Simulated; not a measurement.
```
CELL_PARAMETERS angstrom
3.96081 0.00000 0.00000
0.00000 3.96081 0.00000
0.00000 0.00000 6.94407
ATOMIC_POSITIONS crystal
Ga 0.00000 0.00000 0.00000
Ga 0.50000 0.50000 0.50000
O 0.00000 0.00000 0.71543
O 0.50000 0.50000 0.21543
O 0.00000 0.50000 0.00000
O 0.50000 0.00000 0.50000
O 0.50000 0.00000 0.00000
O 0.00000 0.50000 0.50000
O 0.00000 0.00000 0.28457
O 0.50000 0.50000 0.78457
```

Space group I4/mmm; a structure generated by program, which may or may not match a known phase; spin-polarised.

All numbers below come from DFT PBE, scalar-relativistic, plane waves, PAW.

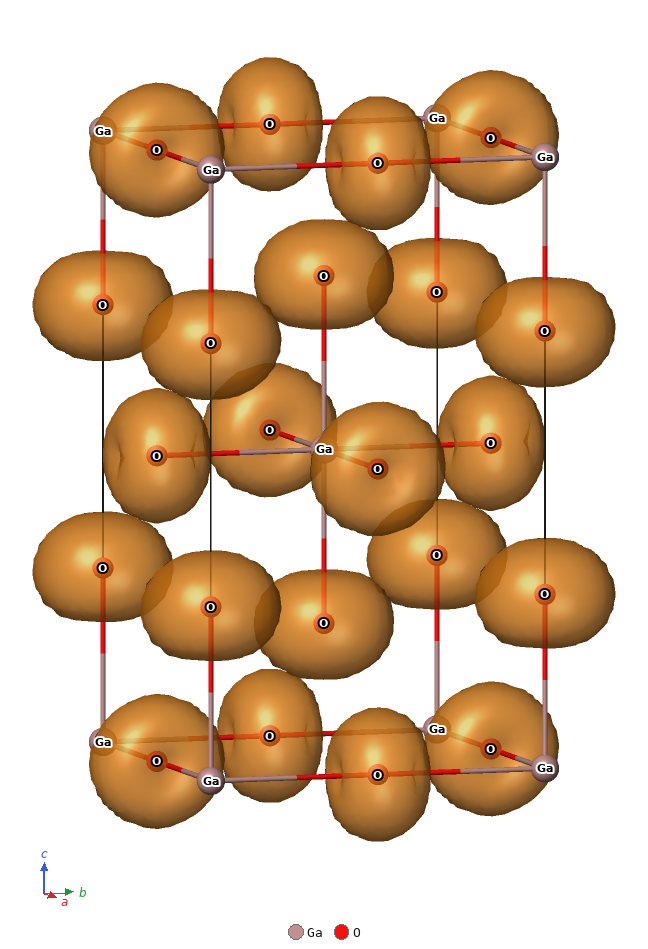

GaO₄. Isosurface of the magnetisation density (up minus down) at +0.2 e/Å³ (orange), seen slightly off an axis. Sticks mark near contacts.

The density is the valence pseudo-density of a PAW calculation; it isn't the true density close to the nuclei.

Q: Describe the spin distribution.

A: The largest spin moments sit on O: +1.3 μB (×4) and +1.0 μB (×4) in one cell of 10 atoms: parallel main moments (a ferromagnetic arrangement) in this solution. The cell of the calculation (5 atoms) carries 5.0 μB of net spin moment.

Timing: the run behind this (5 atoms in its input, 2 SCF iterations) took 1.7 min of wall time on one thread of Arm Neoverse V2, with a peak memory of 0.77 GiB. The command was `dft run input.yaml --threads 1 --pin off --max-ram 2560MiB --backend cpu --events-out ev --progress --plain --runs-dir out`. The host was shared with other jobs. The program was a development build.
